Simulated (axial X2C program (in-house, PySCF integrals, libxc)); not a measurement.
## Relativistic diatomic calculation for RfNa⁺

System: RfNa⁺, single determinant with Ω = 3.
Method: PBE0, two-component X2C with atomic mean-field Coulomb and Gaunt terms, Rf dyall-cv3z, Na dyall-cv3z (cores contracted) (axial X2C program (in-house, PySCF integrals, libxc)).

**Input file**
```
{"zs": [104, 11], "q": 1, "bas": ["dyall-cv3z", "dyall-cv3z"], "levels": ["PBE0", "HF", "BLYP"], "cc": true, "r0": 3.12, "thr": -1.0, "nmax": 90, "npts": 10, "nst": 2, "ntry": 6}
```

The line is the task of a batch: nuclear charges, charge, bases, the levels to run, a first guess of the distance and further settings. This report covers PBE0 with spin-orbit coupling. The log is that of the reference distance 3.519 Å.

Launched within a batch (the task file carries these settings):
```bash
python <driver script> task.json out
```

**The program's output**
```
two-component X2C + atomic mean field  PBE0
basis functions 294  fitting functions 1287  grid points 5087
iter        total energy     max residual
   1     -38801.817002126     1.06e+00
   2     -38801.817338567     9.76e-05
   3     -38801.817338646     2.10e-04
   4     -38801.817338648     1.41e-04
   5     -38801.817338648     6.61e-06
converged
one-electron -52694.79777534  Coulomb 14401.33233022  exact exchange -155.16737952  xc functional -477.65204993  nuclear repulsion 172.03146612  atomic mean-field constant -47.56393020
```

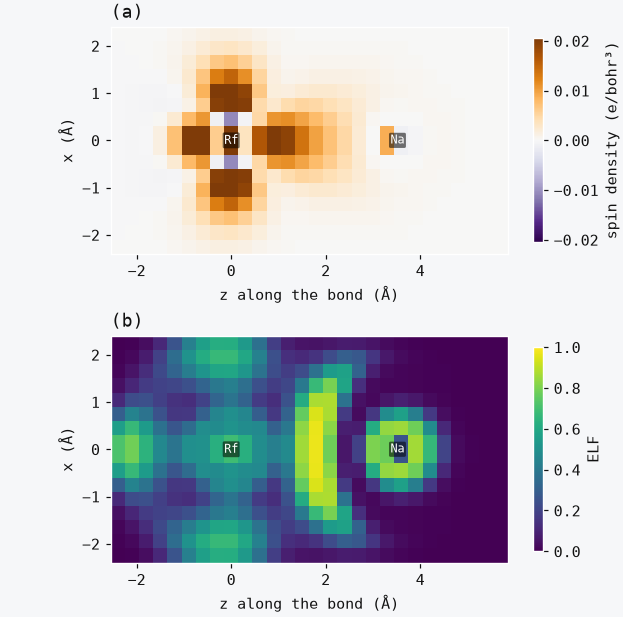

**Figure 1.** (a) spin density; (b) electron localisation function, in a plane that holds the axis, at 3.52 Å, on points 0.3 Å apart (one half computed, the other mirrored); the structure near the nuclei is finer than these points.

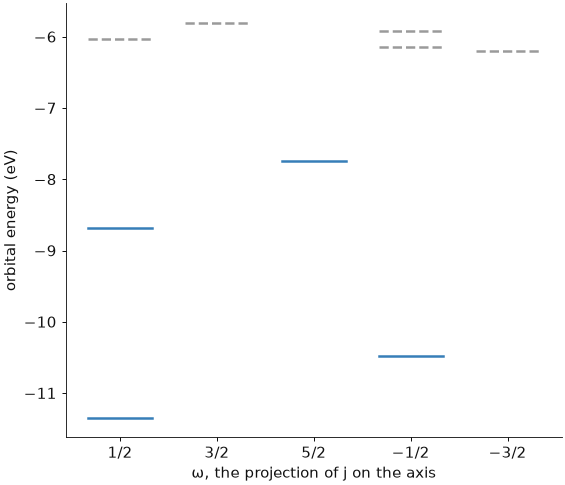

**Figure 2.** Orbital energies near the frontier at 3.52 Å, filled (solid) and empty (dashed). The highest filled spinor (5/2; 100 % Rf d) lies at −7.75 eV, the lowest empty one (−3/2; 99 % Rf d) at −6.20 eV.

**What the run reported**

- outcome: not converged in a step after the SCF shown
- hardware: 1 thread of INTEL XEON PLATINUM @ 2.30GHz (Emerald Rapids), 24 GiB of memory available, shared host
- wall time: 6.1 s
- peak memory: 0.65 GiB

**What went wrong**

The SCF whose log is shown converged, but a later step did not. The run therefore gave no full result.
